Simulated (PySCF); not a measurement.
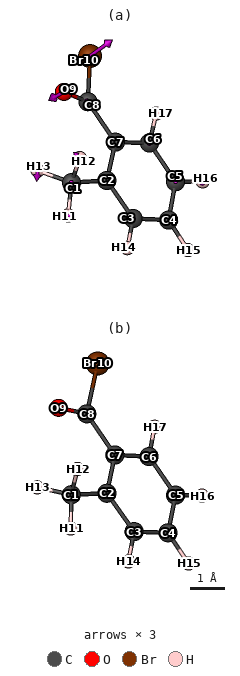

The structure of C$_{8}$H$_{7}$BrO before (top) and after (bottom) a relaxation, at one scale. The purple arrows give the displacements, magnified 3 times.

A ball-and-stick model, seen from a free direction.

The start comes from GFN2-xTB. Its atoms were then displaced at random by about 0.01 Å.

These are results of PBE0-D3(BJ)/def2-SVP geometry optimisation, gas phase (PySCF 2.14.0, density-fitted response routines), not measurements. 

Q: What changed between the two?

A: Br10 moves most after the best rigid fit: 0.32 Å. Largest moves by element: Br 0.32 Å, O 0.22 Å, H 0.12 Å, C 0.05 Å. Among the contacts that change: C3–C4 1.431 → 1.391 Å, C4–H15 1.055 → 1.093 Å, C1–H11 1.061 → 1.098 Å, C1–H13 1.133 → 1.099 Å. Bond angles that change, for instance: C5–C4–H15 123.4° → 120.3°, C2–C1–H11 113.0° → 110.1°, C3–C4–C5 117.5° → 120.0°. The energy falls by 4.60 kcal/mol in 8 geometry steps.

Run time: the PBE0-D3(BJ)/def2-SVP geometry optimisation behind this (17 atoms in its input) took 3.8 min (wall time) on one thread of Arm Neoverse V2, with a peak memory of 0.89 GiB. The host was shared with other jobs.
